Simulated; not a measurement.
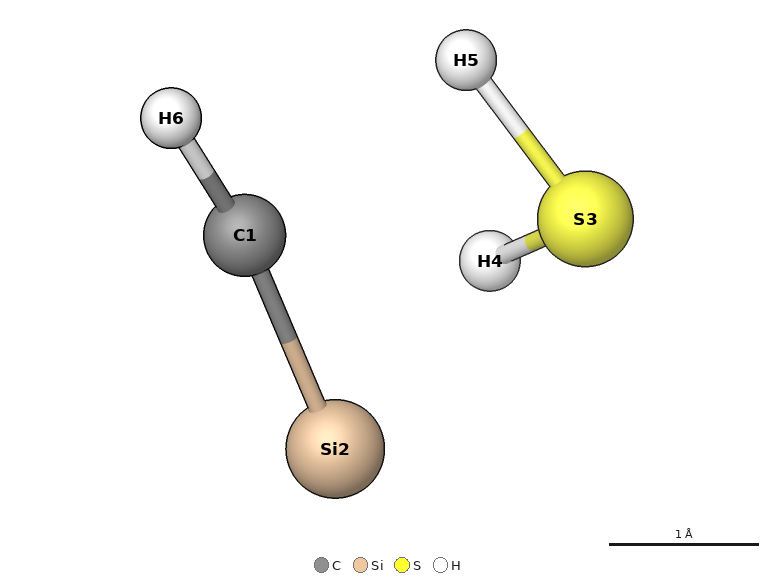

The atoms are numbered. The species is neutral and a spin doublet. The geometry was computed by an optimisation with PBE-D4/def2-SVP. No frequency run is at hand to confirm it as a minimum.

Give the bond lengths.

```tsv
bond	length (Å)
C1–Si2	1.711
C1–H6	1.099
S3–H4	1.364
S3–H5	1.363
```

The calculation behind this (6 atoms in its input) took 47 s of wall time on 2 threads of Arm Neoverse V2. The host was shared, and the program was a development build.
